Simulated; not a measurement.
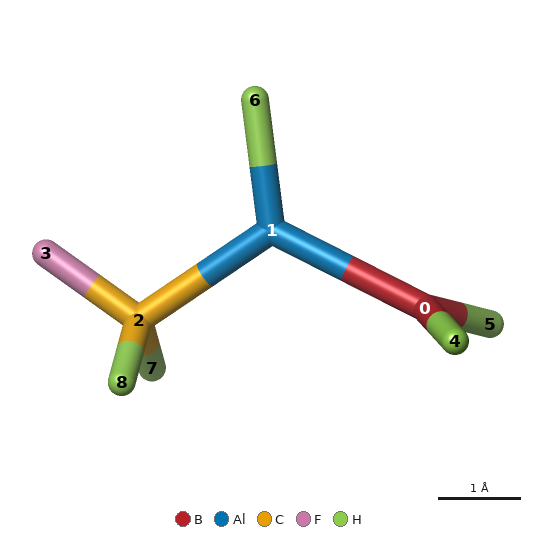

The picture shows the input geometry. Atoms are numbered from 0, in the order of the input.

The calculation was set up as follows.

```yaml
crystal:
  periodic: [false, false, false]
  atoms:
    - {symbol: B, position_ang: [-0.599747, 1.947842, 0.080101]}
    - {symbol: Al, position_ang: [0.691063, 0.274679, 0.199907]}
    - {symbol: C, position_ang: [-0.010804, -1.568546, -0.184381]}
    - {symbol: F, position_ang: [0.994472, -2.534298, -0.051073]}
    - {symbol: H, position_ang: [-0.772485, 2.584847, -0.948243]}
    - {symbol: H, position_ang: [-1.251860, 2.356131, 1.029411]}
    - {symbol: H, position_ang: [2.244862, 0.398191, 0.591075]}
    - {symbol: H, position_ang: [-0.856936, -1.828757, 0.499215]}
    - {symbol: H, position_ang: [-0.438564, -1.630089, -1.216011]}
basis:
  gaussian: {orbitals: def2-TZVP}
hamiltonian: {xc: pbe0, dispersion: d4}
relax: {f_tol: 0.005, max_steps: 200}
```

It was started with:

```sh
dft run in.yaml --threads 2 --pin off --events-out ev --progress --plain --max-ram 4352MiB
```

Output (its end):

```
mean field -11100.33127917 eV, -407.9296504348 hartree, gradient 2.1e-5 eV, S^2 0.000000; 1 other end points of the search recorded, 0 dependent functions left out
the calculation of the forces begins
reference -11100.33131520 eV, -407.9296517588 hartree; 19, 19 occupied and 141, 141 virtual orbitals, 1004 factors
Total energy: -11100.43795480 eV, -407.9335706916 hartree
Atom 0 at    -0.605127     1.939765     0.077809 Å, force    -0.000700     0.000579    -0.000116 eV/Å
Atom 1 at     0.693600     0.267364     0.199480 Å, force     0.002026     0.000726     0.000662 eV/Å
Atom 2 at    -0.013645    -1.554224    -0.183460 Å, force    -0.000782    -0.003156    -0.000585 eV/Å
Atom 3 at     0.966770    -2.543131    -0.059411 Å, force    -0.001088     0.001310    -0.000118 eV/Å
Atom 4 at    -0.765679     2.568842    -0.931815 Å, force    -0.000264     0.000063    -0.000390 eV/Å
Atom 5 at    -1.238148     2.343473     1.014380 Å, force    -0.000434    -0.000043     0.000205 eV/Å
Atom 6 at     2.228479     0.419964     0.590048 Å, force    -0.000376    -0.000911    -0.000223 eV/Å
Atom 7 at    -0.838820    -1.818915     0.491820 Å, force     0.001071     0.000844    -0.000687 eV/Å
Atom 8 at    -0.427429    -1.623139    -1.198850 Å, force     0.000547     0.000585     0.001253 eV/Å
Dipole moment:    -0.304802     0.264264    -0.043545 e Å
```

Timing: a run of the PBE0-D4/def2-TZVP calculation behind this (9 atoms in its input) took 20 s (wall time) on 2 threads of Arm Neoverse V2. The host was shared, so the time is rough. The program was a development build.
